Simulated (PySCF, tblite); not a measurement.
# C₅H₁₁BrOSi: geometry, infrared bands and NMR shifts

What infrared bands and NMR shifts should C₅H₁₁BrOSi (`CC[Si@@H]1C[C@H](Br)CO1`) show?

Computed with tblite 0.8.0 and PySCF 2.14.0, with density-fitted response routines of our own, on a single molecule in the gas phase. Atoms count from 0, in the outputs and in this text.

## 1. The molecule as given

19 atoms, charge 0, multiplicity 1; geometry from: force field or distance geometry start.

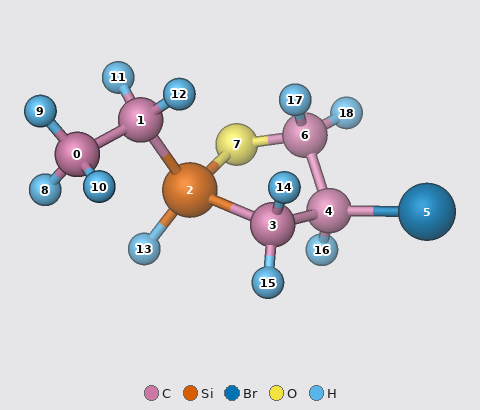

The starting geometry (carbon pink, silicon orange, bromine blue, oxygen yellow, hydrogen blue), atoms numbered.

## 2. Relaxing the molecule with GFN2-xTB

What the job is given:

```
{"job": {"kind": "relax", "xc": "GFN2-xTB", "basis": "xTB"}, "charge": 0, "multiplicity": 1}
C      2.777100    -0.057400    -0.666300
C      1.604200     0.631900     0.008100
Si     0.271000    -0.594100     0.386500
C     -1.056500    -0.592800    -0.964900
C     -2.262500    -0.369900    -0.044800
Br    -3.798700     0.218800    -1.047600
C     -1.703500     0.707300     0.870900
O     -0.701800     0.087600     1.649700
H      3.048300    -0.978900    -0.092200
H      3.651800     0.609600    -0.641500
H      2.497400    -0.302600    -1.714900
H      1.971400     1.097000     0.944500
H      1.181900     1.413300    -0.620900
H      0.745800    -1.933200     0.697800
H     -0.934300     0.301700    -1.574200
H     -1.105500    -1.546700    -1.488700
H     -2.470200    -1.274900     0.538300
H     -1.200200     1.488600     0.266500
H     -2.525500     1.104100     1.501400
```

On the command line:

```console
$ OMP_NUM_THREADS=1 python probes_run.py task.json out
```

One launch serves the whole session: the jobs run in the order shown.

Log:

```text
step      E/eV     max force
  0    -713.26542    1.832
  1    -713.44509    0.944
  2    -713.55273    0.705
  3    -713.60218    0.662
  4    -713.67621    0.394
  5    -713.70088    0.385
  6    -713.73945    0.428
  7    -713.76375    0.437
  8    -713.78758    0.434
  9    -713.80955    0.375
 10    -713.83718    0.419
 11    -713.86552    0.399
 12    -713.88836    0.331
 13    -713.90321    0.248
 14    -713.91722    0.321
 15    -713.93350    0.325
 16    -713.94766    0.286
 17    -713.95732    0.200
 18    -713.96421    0.187
 19    -713.97038    0.179
 20    -713.97601    0.205
 21    -713.98017    0.139
 22    -713.98277    0.093
 23    -713.98483    0.096
 24    -713.98703    0.114
 25    -713.98924    0.098
 26    -713.99112    0.082
 27    -713.99266    0.076
 28    -713.99402    0.084
 29    -713.99523    0.069
 30    -713.99627    0.068
 31    -713.99718    0.068
 32    -713.99816    0.075
 33    -713.99939    0.086
 34    -714.00082    0.094
 35    -714.00229    0.095
 36    -714.00371    0.088
 37    -714.00538    0.119
 38    -714.00766    0.143
 39    -714.01046    0.134
 40    -714.01280    0.131
 41    -714.01445    0.109
 42    -714.01585    0.090
 43    -714.01740    0.103
 44    -714.01910    0.131
 45    -714.02066    0.127
 46    -714.02177    0.088
 47    -714.02266    0.072
 48    -714.02346    0.078
 49    -714.02409    0.057
 50    -714.02450    0.050
 51    -714.02487    0.051
 52    -714.02529    0.057
 53    -714.02583    0.055
 54    -714.02636    0.059
 55    -714.02684    0.061
 56    -714.02733    0.065
 57    -714.02798    0.071
 58    -714.02871    0.061
 59    -714.02926    0.049
 60    -714.02954    0.035
 61    -714.02972    0.032
 62    -714.02991    0.035
 63    -714.03018    0.041
 64    -714.03044    0.034
 65    -714.03062    0.022
 66    -714.03074    0.022
 67    -714.03082    0.021
 68    -714.03091    0.020
 69    -714.03100    0.019
 70    -714.03107    0.017
 71    -714.03113    0.016
 72    -714.03120    0.018
 73    -714.03129    0.024
 74    -714.03141    0.029
 75    -714.03154    0.026
 76    -714.03169    0.030
 77    -714.03185    0.031
 78    -714.03204    0.030
 79    -714.03226    0.032
 80    -714.03247    0.036
 81    -714.03263    0.030
 82    -714.03273    0.024
 83    -714.03282    0.021
 84    -714.03290    0.025
 85    -714.03297    0.022
 86    -714.03301    0.016
 87    -714.03303    0.016
 88    -714.03306    0.015
 89    -714.03308    0.018
 90    -714.03310    0.012
 91    -714.03312    0.012
 92    -714.03313    0.012
 93    -714.03315    0.013
 94    -714.03316    0.013
 95    -714.03318    0.009
```

Step by step: (not every step is listed)

| step | energy from step 0 (eV) | largest force (eV/Å) |
| --- | --- | --- |
| 0 | 0.0000 | 1.8317 |
| 1 | -0.1797 | 0.9438 |
| 2 | -0.2873 | 0.7054 |
| 3 | -0.3368 | 0.6618 |
| 4 | -0.4108 | 0.3939 |
| 5 | -0.4355 | 0.3848 |
| 6 | -0.4740 | 0.4281 |
| 7 | -0.4983 | 0.4370 |
| 8 | -0.5222 | 0.4345 |
| 16 | -0.6822 | 0.2856 |
| 24 | -0.7216 | 0.1139 |
| 32 | -0.7327 | 0.0746 |
| 40 | -0.7474 | 0.1310 |
| 48 | -0.7580 | 0.0781 |
| 56 | -0.7619 | 0.0650 |
| 64 | -0.7650 | 0.0337 |
| 72 | -0.7658 | 0.0177 |
| 80 | -0.7671 | 0.0361 |
| 88 | -0.7676 | 0.0154 |
| 90 | -0.7677 | 0.0119 |
| 91 | -0.7677 | 0.0119 |
| 92 | -0.7677 | 0.0118 |
| 93 | -0.7677 | 0.0128 |
| 94 | -0.7677 | 0.0134 |
| 95 | -0.7678 | 0.0091 |

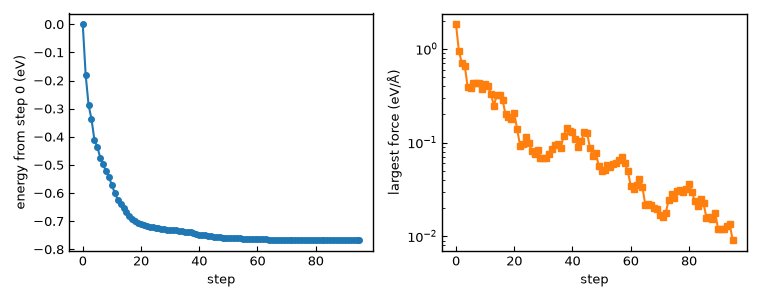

Energy and force, step by step.

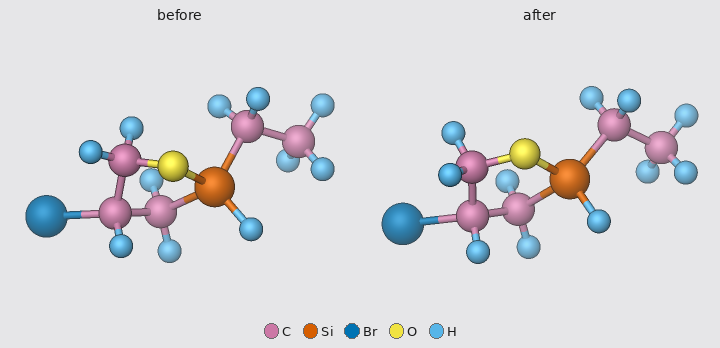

The geometry before (left) and after (right).

Close pairs (by a distance rule), those that changed most:

| bond | before (Å) | after (Å) | change (Å) |
| --- | --- | --- | --- |
| Si2–O7 | 1.734 | 1.643 | -0.091 |
| C1–Si2 | 1.850 | 1.890 | +0.040 |
| C0–H8 | 1.119 | 1.087 | -0.032 |
| C4–Br5 | 1.927 | 1.957 | +0.030 |
| C0–H10 | 1.113 | 1.087 | -0.026 |
| C3–C4 | 1.533 | 1.512 | -0.022 |
| C1–H11 | 1.108 | 1.090 | -0.018 |
| Si2–C3 | 1.894 | 1.913 | +0.018 |

The final coordinates are the input of the step that follows.

## 3. Vibrational analysis with GFN2-xTB

What the job is given:

```
{"job": {"kind": "ir", "xc": "GFN2-xTB", "basis": "xTB"}, "charge": 0, "multiplicity": 1}
C      2.889556    -0.188542    -0.742316
C      1.861747     0.642498     0.015189
Si     0.301657    -0.343131     0.425604
C     -1.005545    -0.490913    -0.962586
C     -2.252589    -0.381337    -0.115415
Br    -3.854217     0.104809    -1.129633
C     -1.993337     0.663303     0.966262
O     -0.682581     0.502706     1.433356
H      3.187702    -1.051530    -0.153191
H      3.778942     0.399331    -0.959577
H      2.478652    -0.546958    -1.682530
H      2.305249     0.993494     0.946871
H      1.621297     1.534320    -0.566971
H      0.565458    -1.656162     1.023127
H     -0.944213     0.347685    -1.658155
H     -1.001035    -1.407304    -1.546706
H     -2.482336    -1.341261     0.350265
H     -2.101383     1.674035     0.555836
H     -2.682828     0.554209     1.808273
```

Log:

```text
mode    cm-1     km/mol
  1      37.3      0.31
  2      65.0      0.32
  3     106.1      0.52
  4     145.9      9.05
  5     204.5      7.76
  6     209.3      4.65
  7     218.1      1.39
  8     256.0      4.44
  9     296.5      4.94
 10     409.4      4.96
 11     466.7     16.83
 12     599.4     65.54
 13     673.0     13.78
 14     695.2     49.95
 15     721.4     40.71
 16     739.3     56.59
 17     782.4     64.29
 18     795.6    185.23
 19     822.7    198.70
 20     933.8     12.55
 21     969.3      6.49
 22     980.8     21.43
 23    1023.1      9.03
 24    1082.0     72.78
 25    1089.6     23.63
 26    1111.3    132.53
 27    1127.9      6.04
 28    1188.3      3.94
 29    1209.2     29.25
 30    1232.0      5.83
 31    1242.2     37.39
 32    1289.3      5.26
 33    1295.4     27.57
 34    1325.7      0.07
 35    1420.1      0.71
 36    1472.4      3.17
 37    1473.5      2.57
 38    1488.9      0.91
 39    1509.6      2.84
 40    1513.1      3.23
 41    2245.8    283.13
 42    2918.1     25.45
 43    2955.8     35.72
 44    2964.1     17.24
 45    2966.7     26.15
 46    2980.8     34.51
 47    2994.9     20.16
 48    3025.9     34.80
 49    3029.2     19.92
 50    3039.2     47.15
 51    3047.0     30.20
```

Hardware: 1 thread of Arm Neoverse N1, shared host.

Which atoms move in the most intense modes:

| cm⁻¹ | km/mol | atoms |
| --- | --- | --- |
| 599 | 65.5 | H13 78 % |
| 739 | 56.6 | H13 28 %, H12 16 %, H11 13 %, C1 11 % |
| 782 | 64.3 | H14 30 %, C3 26 %, Si2 11 % |
| 796 | 185.2 | Si2 23 %, H15 20 %, C3 19 %, O7 14 % |
| 823 | 198.7 | Si2 41 %, O7 26 % |
| 1082 | 72.8 | C1 30 %, C0 24 %, C6 13 %, O7 13 % |
| 1111 | 132.5 | C4 31 %, C6 22 %, C3 22 %, H16 12 % |
| 2246 | 283.1 | H13 97 % |

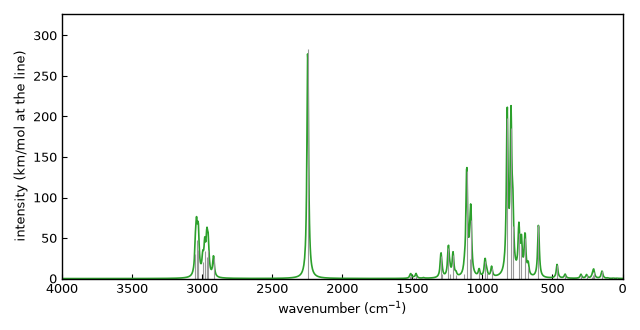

The infrared spectrum from these modes, unscaled. Lines are broadened to a width of 14 cm⁻¹ (Lorentzian).

## 4. NMR shieldings: PBE0/pcSseg-1

Settings changed since step 3:

```diff
@@ -1,2 +1,2 @@
-{"job": {"kind": "ir", "xc": "GFN2-xTB", "basis": "xTB"}, "charge": 0, "multiplicity": 1}
+{"job": {"kind": "nmr", "xc": "PBE0", "basis": "pcSseg-1"}, "charge": 0, "multiplicity": 1}
 C      2.889556    -0.188542    -0.742316
```

Level: GIAO PBE0/pcSseg-1 NMR shielding, non-relativistic, gas phase.

Log:

```text
coarse grid: 72016 points
cycle   1  E = -3134.9014869350  dE = -2.674e-01  |g| = 9.908e-01  |ddm| = 3.939e+00
cycle   2  E = -3134.7801604804  dE =  1.213e-01  |g| = 1.143e+00  |ddm| = 1.734e+00
cycle   3  E = -3135.0029288713  dE = -2.228e-01  |g| = 2.735e-01  |ddm| = 1.383e+00
cycle   4  E = -3135.0149007031  dE = -1.197e-02  |g| = 6.496e-02  |ddm| = 2.498e-01
cycle   5  E = -3135.0157473432  dE = -8.466e-04  |g| = 1.634e-02  |ddm| = 6.397e-02
cycle   6  E = -3135.0158119015  dE = -6.456e-05  |g| = 2.755e-03  |ddm| = 1.743e-02
cycle   7  E = -3135.0158133153  dE = -1.414e-06  |g| = 1.448e-03  |ddm| = 4.339e-03
final grid: 151344 points
cycle   8  E = -3135.0158648586  dE =  5.221e-07  |g| = 2.142e-03  |ddm| = 4.031e-03
cycle   9  E = -3135.0158632315  dE =  1.627e-06  |g| = 3.326e-03  |ddm| = 5.205e-03
cycle  10  E = -3135.0158660039  dE = -2.772e-06  |g| = 1.376e-04  |ddm| = 3.202e-03
cycle  11  E = -3135.0158660082  dE = -4.347e-09  |g| = 1.535e-05  |ddm| = 1.280e-04
cycle  12  E = -3135.0158660082  dE = -3.274e-11  |g| = 8.112e-06  |ddm| = 2.090e-05
converged SCF energy = -3135.0158660082

GIAO shielding tensors (ppm)
atom      isotropic    diamagn.    paramagn.     s11        s22        s33       span
  0 C      179.884     245.940     -66.056    173.937    177.176    188.540     14.603
  1 C      175.952     255.128     -79.176    168.116    175.914    183.825     15.710
  2 Si     331.311     881.186    -549.875    277.365    337.918    378.651    101.286
  3 C      159.653     254.616     -94.963    136.702    158.280    183.976     47.275
  4 C      127.743     249.496    -121.753     88.437    129.464    165.328     76.891
  5 Br    2182.407    3120.817    -938.410   1663.856   1877.513   3005.852   1341.996
  6 C      109.391     241.218    -131.827     70.462    101.078    156.634     86.171
  7 O      284.366     398.568    -114.202    242.035    264.597    346.465    104.430
  8 H       30.811      28.841       1.970     26.172     28.869     37.392     11.221
  9 H       30.367      26.914       3.453     25.247     27.557     38.296     13.049
 10 H       31.031      29.958       1.073     25.677     30.680     36.737     11.060
 11 H       30.570      31.492      -0.922     25.291     29.721     36.698     11.408
 12 H       30.776      33.191      -2.415     26.281     30.121     35.925      9.644
 13 H       26.738      30.775      -4.037     23.108     25.046     32.060      8.952
 14 H       30.509      32.349      -1.839     25.164     31.362     35.003      9.839
 15 H       30.044      31.747      -1.703     25.650     28.968     35.516      9.866
 16 H       27.537      30.010      -2.473     21.774     28.221     32.616     10.841
 17 H       27.751      29.185      -1.433     21.762     29.131     32.362     10.600
 18 H       27.223      27.690      -0.467     21.751     28.287     31.631      9.879
```

Run time: 83 s. Hardware: 1 thread of Arm Neoverse N1, shared host; peak memory 1.1 GiB.

Shifts follow as δ = σ(reference) − σ, with reference shieldings (ppm) from runs at the same level and on the same kind of geometry: 1H TMS 31.72, 13C TMS 186.9, 29Si TMS 349.2, 17O H2O 336.1, 79Br HBr 2622. The references are single molecules in the gas phase, so shifts against H2O, NH3, PH3, H3PO4 or CFCl3 are not on the usual liquid scales and can be off by tens of ppm. Atoms listed in one row are averaged.

| atoms | environment | σ (ppm) | δ (ppm) | δ scaled to CDCl3 |
| --- | --- | --- | --- | --- |
| C6 | sp3 CH2 bonded to O | 109.4 | 77.5 | 73.8 |
| C4 | sp3 CH bonded to Br | 127.7 | 59.2 | 41.0 |
| C3 | sp3 CH2 bonded to Si | 159.7 | 27.3 | 24.7 |
| C1 | sp3 CH2 bonded to Si | 176.0 | 11.0 | 8.8 |
| C0 | methyl carbon | 179.9 | 7.0 | 5.0 |
| H13 | hydrogen on a silicon bonded to 2 C, O, in a 5-membered ring | 26.74 | 4.98 | – |
| H18 | hydrogen on an sp3 CH2 bonded to O | 27.22 | 4.49 | 4.34 |
| H16 | hydrogen on an sp3 CH bonded to Br | 27.54 | 4.18 | 4.05 |
| H17 | hydrogen on an sp3 CH2 bonded to O | 27.75 | 3.97 | 3.84 |
| H15 | hydrogen on an sp3 CH2 bonded to Si | 30.04 | 1.67 | 1.68 |
| H14 | hydrogen on an sp3 CH2 bonded to Si | 30.51 | 1.21 | 1.24 |
| H11 | hydrogen on an sp3 CH2 bonded to Si | 30.57 | 1.15 | 1.19 |
| H8, H9, H10 | hydrogen on a methyl carbon | 30.74 | 0.98 | 1.03 |
| H12 | hydrogen on an sp3 CH2 bonded to Si | 30.78 | 0.94 | 0.99 |
| Si2 | silicon bonded to 2 C, O, H, in a 5-membered ring | 331.3 | 17.8 | – |
| Br5 | bromine bonded to C | 2182 | 440 | – |
| O7 | oxygen bonded to C, Si, in a 5-membered ring | 284.4 | 51.7 | – |

The scaled column applies a straight-line fit of computed shieldings to shifts measured in CDCl3, with any fitted terms for Cl, Br or S neighbours (root-mean-square error 0.16 ppm for H, 1.9 ppm for C).

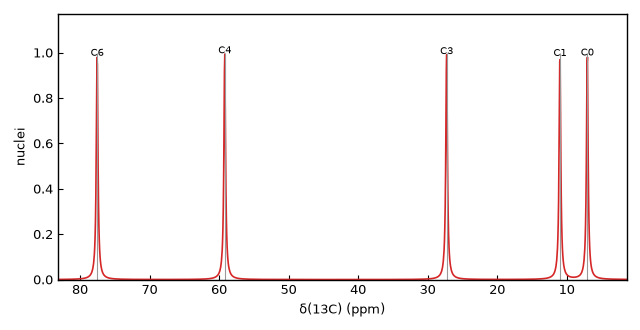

13C lines at the computed shifts, without couplings. Lines are broadened to a width of 0.28 ppm (Lorentzian).

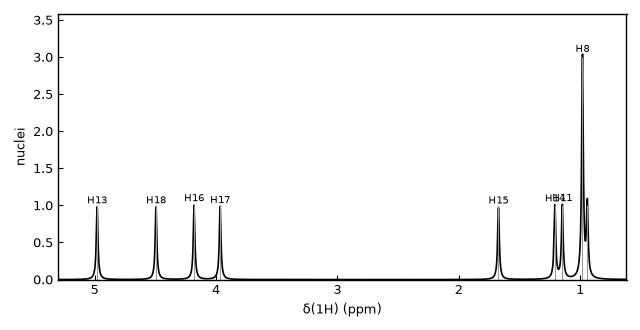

1H lines at the computed shifts, without couplings. Lines are broadened to a width of 0.02 ppm (Lorentzian).

The run also stored atomic charges by several schemes (e):

| atoms | Mulliken | IAO | Hirshfeld | ESP fit |
| --- | --- | --- | --- | --- |
| C0 | -0.30 | -0.41 | -0.12 | -0.18 |
| C1 | -0.59 | -0.55 | -0.16 | -0.25 |
| Si2 | 1.00 | 1.13 | 0.43 | 0.78 |
| C3 | -0.46 | -0.56 | -0.18 | -0.25 |
| C4 | -0.35 | -0.15 | -0.01 | -0.32 |
| Br5 | -0.13 | -0.09 | -0.06 | -0.12 |
| C6 | 0.20 | -0.05 | -0.01 | 0.11 |
| O7 | -0.63 | -0.65 | -0.24 | -0.51 |

Mulliken charges:

C0 -0.30; C1 -0.59; Si2 1.00; C3 -0.46; C4 -0.35; Br5 -0.13; C6 0.20; O7 -0.63; H8 0.12; H9 0.12; H10 0.12; H11 0.15; H12 0.15; H13 -0.11; H14 0.15; H15 0.15; H16 0.17; H17 0.11; H18 0.13

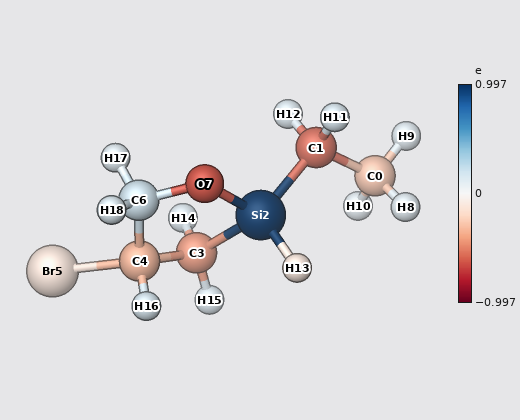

Mulliken charges, as colours on the atoms.

Mayer bond orders: C0–C1 1.05, C1–Si2 0.92, Si2–C3 0.86, C3–C4 0.99, C4–Br5 1.00, C4–C6 0.97, C6–O7 0.90, O7–Si2 0.97.

Ring of atoms Si2, C3, C4, C6, O7: NICS(0) -5.6, NICS(1) -3.1, NICS(1)zz -1.7 ppm (means of both faces).

## 5. Summary of results

| quantity | value |
| --- | --- |
| strongest single infrared mode (GFN2-xTB) | 2246 cm⁻¹, 283 km/mol |
| zero-point energy (GFN2-xTB) | 94.9 kcal/mol |
| 13C shifts against TMS (PBE0/pcSseg-1) | 77.5, 59.2, 27.3, 11.0, 7.0 ppm |
| 1H shifts against TMS (PBE0/pcSseg-1, means over atoms taken as alike) | 4.98, 4.49, 4.18, 3.97, 1.67, 1.21, 1.15, 0.98, 0.94 ppm |
| 29Si shifts against TMS (PBE0/pcSseg-1) | 17.8 ppm |
| 79Br shifts against HBr (PBE0/pcSseg-1) | 440 ppm |
| 17O shifts against H2O (PBE0/pcSseg-1) | 51.7 ppm |

The optimisation took 95 steps and gained 0.768 eV; among the close pairs (by a distance rule), Si2–O7 changed most, from 1.734 to 1.643 Å. No mode is imaginary among the 51: a minimum at this level. The strongest single mode, at 2246 cm⁻¹, moves mainly H13. Unscaled tight-binding wavenumbers are off by several per cent, some by more. Its intensities can rank the bands wrongly. C4 stands next to heavy halogen, whose spin-orbit shielding this run leaves out, so the computed shift lies too far downfield, most of all for carbon beside Br or I. C6 (sp3 CH2 bonded to O) lies farthest downfield among carbon, at 77.5 ppm; pulled downfield by the heteroatom. At PBE0/pcSseg-1: Shielding is most anisotropic at Br5 (span 1342 ppm, paramagnetic term -938 ppm). Spin-orbit coupling is left out, which matters for shieldings and couplings at and beside the heavy atoms.
